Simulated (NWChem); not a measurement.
# Property calculation, with input and output: SiH3F (part 1 of 2)

System: SiH3F, SMILES F[SiH3].
Method: LC-BLYP/def2-TZVP, RKS (NWChem 7.3.0).

Some settings of this run were made unusual or wrong on purpose. The geometry comes from this level: PBE0-D4/def2-TZVP.

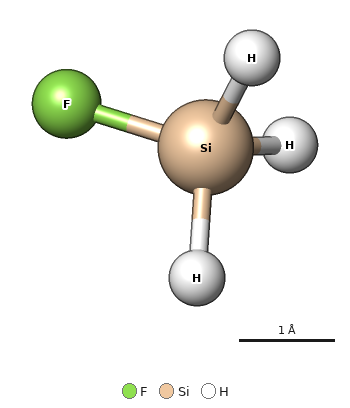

**Figure 1.** The structure (ball-and-stick view, seen at a tilt). Bond lengths as drawn: F–Si 1.60 Å and H–Si 1.48 Å.

**The input**
```
START a
memory stack 880 mb heap 220 mb global 1100 mb

GEOMETRY
zmatrix
  F
  Si 1 r2
  H 2 r3 1 a3
  H 2 r4 3 a4 1 d4
  H 2 r5 4 a5 3 d5
variables
  r2 1.59994
  r3 1.481757
  a3 108.32834
  r4 1.48166
  a4 110.58575
  d4 118.57536
  r5 1.481652
  a5 110.58883
  d5 -122.84593
end
END

BASIS spherical bse
F library def2-TZVP
Si library def2-TZVP
H library def2-TZVP
END

BASIS "cd basis" spherical
F library "weigend coulomb fitting"
Si library "weigend coulomb fitting"
H library "weigend coulomb fitting"
END

DFT
xc xcamb88 1.00 lyp 1.0 hfexch 1.00
cam 0.33 cam_alpha 0.0 cam_beta 1.0
mult 1
grid lebedev 10 1
direct
iterations 50
noprint "final vectors analysis"
END

PROPERTY
electrondensity
quadrupole
esp
efieldgrad
END

TASK dft property
```

Launched with:
```bash
nwchem a.nw > a.out
```

**Output**
```
Northwest Computational Chemistry Package (NWChem) 7.3.0
             --------------------------------------------------------

           Job information
           ---------------

    nwchem branch   = 7.3.0
    use scalapack   = T
    input           = a.nw
    prefix          = a.
    data base       = ./a.db
    status          = startup
    nproc           =        1

           Memory information
           ------------------

    heap     =     28835834 doubles =      220.0 Mbytes
    stack    =    115343359 doubles =      880.0 Mbytes
    global   =    144179200 doubles =     1100.0 Mbytes (distinct from heap & stack)
    total    =    288358393 doubles =     2200.0 Mbytes
    verify   = yes
    hardfail = no

           Directory information
           ---------------------

  0 permanent = .
  0 scratch   = .

                                NWChem Input Module
                                -------------------

 Scaling coordinates for geometry "geometry" by  1.889725989
 (inverse scale =  0.529177249)

 C3  symmetry detected

                             Geometry "geometry" -> ""
                             -------------------------

 Output coordinates in angstroms (scale by  1.889725989 to convert to a.u.)

  No.       Tag          Charge          X              Y              Z
 ---- ---------------- ---------- -------------- -------------- --------------
    1 F                    9.0000     0.00000000    -0.00000000     1.09988068
    2 Si                  14.0000     0.00000000    -0.00000000    -0.50005932
    3 H                    1.0000     0.40342014     1.34741456    -0.96603192
    4 H                    1.0000    -1.36860531    -0.32433519    -0.96603192
    5 H                    1.0000     0.96518516    -1.02307937    -0.96603192

      Atomic Mass
      -----------

      F                 18.998400
      Si                27.976930
      H                  1.007825

 Effective nuclear repulsion energy (a.u.)      63.0428156123

            Nuclear Dipole moment (a.u.)
            ----------------------------
        X                 Y               Z
 ---------------- ---------------- ----------------
     0.0000000000     0.0000000000    -0.0000000000

      Symmetry information
      --------------------

 Group name             C3
 Group number              5
 Group order               3
 No. of unique centers     3

      Symmetry unique atoms

     1    2    3

                                Z-matrix (user)
                                --------

 Units are Angstrom for bonds and degrees for angles

      Type          Name      I     J     K     L     M      Value
      ----------- --------  ----- ----- ----- ----- ----- ----------
    1 Stretch      r2          2     1                       1.59994
    2 Stretch      r3          3     2                       1.48169
    3 Bend         a3          3     2     1               108.32987
    4 Stretch      r4          4     2                       1.48169
    5 Bend         a4          4     2     3               110.58806
    6 Torsion      d4          4     2     3     1         118.57748
    7 Stretch      r5          5     2                       1.48169
    8 Bend         a5          5     2     4               110.58806
    9 Torsion      d5          5     2     4     3        -122.84503

            XYZ format geometry
            -------------------
     5
 geometry
 F                     0.00000000    -0.00000000     1.09988068
 Si                    0.00000000    -0.00000000    -0.50005932
 H                     0.40342014     1.34741456    -0.96603192
 H                    -1.36860531    -0.32433519    -0.96603192
 H                     0.96518516    -1.02307937    -0.96603192

 ==============================================================================
                                internuclear distances
 ------------------------------------------------------------------------------
       center one      |      center two      | atomic units |  angstroms
 ------------------------------------------------------------------------------
    2 Si               |   1 F                |     3.02345  |     1.59994
    3 H                |   2 Si               |     2.79999  |     1.48169
    4 H                |   2 Si               |     2.79999  |     1.48169
    5 H                |   2 Si               |     2.79999  |     1.48169
 ------------------------------------------------------------------------------
                         number of included internuclear distances:          4
 ==============================================================================

 ==============================================================================
                                 internuclear angles
 ------------------------------------------------------------------------------
        center 1       |       center 2       |       center 3       |  degrees
 ------------------------------------------------------------------------------
    1 F                |   2 Si               |   3 H                |   108.33
    1 F                |   2 Si               |   4 H                |   108.33
    1 F                |   2 Si               |   5 H                |   108.33
    3 H                |   2 Si               |   4 H                |   110.59
    3 H                |   2 Si               |   5 H                |   110.59
    4 H                |   2 Si               |   5 H                |   110.59
 ------------------------------------------------------------------------------
                            number of included internuclear angles:          6
 ==============================================================================

                      Basis "ao basis" -> "" (spherical)
                      -----
  [basis functions not shown]

 Summary of "ao basis" -> "" (spherical)
 ------------------------------------------------------------------------------
       Tag                 Description            Shells   Functions and Types
 ---------------- ------------------------------  ------  ---------------------
 F                         def2-TZVP                11       31   5s3p2d1f
 Si                        def2-TZVP                13       37   5s5p2d1f
 H                         def2-TZVP                 4        6   3s1p

                      Basis "cd basis" -> "" (spherical)
                      -----
  [basis functions not shown]

 Summary of "cd basis" -> "" (spherical)
 ------------------------------------------------------------------------------
       Tag                 Description            Shells   Functions and Types
 ---------------- ------------------------------  ------  ---------------------
 F                  weigend coulomb fitting         15       49   6s4p3d1f1g
 Si                 weigend coulomb fitting         17       51   8s4p3d1f1g
 H                  weigend coulomb fitting          5       11   3s1p1d

                              NWChem Property Module
                              ----------------------

  itol2e modified to match energy
  convergence criterion.

                                 NWChem DFT Module
                                 -----------------

 Summary of "ao basis" -> "ao basis" (spherical)
 ------------------------------------------------------------------------------
       Tag                 Description            Shells   Functions and Types
 ---------------- ------------------------------  ------  ---------------------
 F                         def2-TZVP                11       31   5s3p2d1f
 Si                        def2-TZVP                13       37   5s5p2d1f
 H                         def2-TZVP                 4        6   3s1p

      Symmetry analysis of basis
      --------------------------

        a          34
        e+         26
        e-         26

  int_init: cando_txs set to always be  F
  Caching 1-el integrals
  Rotation of axis
  itol2e modified to match energy
  convergence criterion.

            General Information
            -------------------
          SCF calculation type: DFT
          Wavefunction type:  closed shell.
          No. of atoms     :     5
          No. of electrons :    26
           Alpha electrons :    13
            Beta electrons :    13
          Charge           :     0
          Spin multiplicity:     1
          Use of symmetry is: on ; symmetry adaption is: on
          Maximum number of iterations:  50
          This is a Direct SCF calculation.
          AO basis - number of functions:    86
                     number of shells:    36
          A Charge density fitting basis will be used.
          CD basis - number of functions:   133
                     number of shells:    47
          Convergence on energy requested:  1.00D-07
          Convergence on density requested:  1.00D-05
          Convergence on gradient requested:  5.00D-04

              XC Information
              --------------
                     Hartree-Fock (Exact) Exchange  1.000
                   CAM-Becke88 Exchange Functional  1.000
              Lee-Yang-Parr Correlation Functional  1.000

           Range-Separation Parameters
           ---------------------------
           Alpha           :  0.00
           Beta            :  1.00
           Gamma           :  0.33
           Short-Range HF  :     F

             Grid Information
             ----------------
          Grid used for XC integration:  lebedev
          Radial quadrature: Mura-Knowles
          Angular quadrature: Lebedev.
          Tag              B.-S. Rad. Rad. Pts. Rad. Cut. Ang. Pts.
          ---              ---------- --------- --------- ---------
          F                   0.50       10           8.0        38
          Si                  1.10       10           8.0        38
          H                   0.35       10           9.0        38
          Grid pruning is: on
          Number of quadrature shells:    30
          Spatial weights used:  Erf1

          Convergence Information
          -----------------------
          Convergence aids based upon iterative change in
          total energy or number of iterations.
          Levelshifting, if invoked, occurs when the
          HOMO/LUMO gap drops below (HL_TOL):  1.00D-02
          DIIS, if invoked, will attempt to extrapolate
          using up to (NFOCK): 10 stored Fock matrices.

                    Damping( 0%)  Levelshifting(0.5)       DIIS
                  --------------- ------------------- ---------------
          dE  on:    start            ASAP                start
          dE off:    2 iters         50 iters            50 iters

      Screening Tolerance Information
      -------------------------------
          Density screening/tol_rho:  1.00D-11
          AO Gaussian exp screening on grid/accAOfunc:  16
          CD Gaussian exp screening on grid/accCDfunc:  20
          XC Gaussian exp screening on grid/accXCfunc:  20
          Schwarz screening/accCoul:  1.00D-08

      Superposition of Atomic Density Guess
      -------------------------------------

 Sum of atomic energies:        -389.75291647

      Non-variational initial energy
      ------------------------------

 Total energy =    -390.084949
 1-e energy   =    -666.223240
 2-e energy   =     213.095476
 HOMO         =      -0.417120
 LUMO         =       0.026092

      Symmetry analysis of molecular orbitals - initial
      -------------------------------------------------

  Numbering of irreducible representations:

     1 a           2 e+          3 e-

  Orbital symmetries:
```

Time and hardware: the NWChem run behind this (5 atoms in its input) took 9.3 s on one thread of Intel Xeon Platinum 8488C (Sapphire Rapids). The host was shared with other jobs.
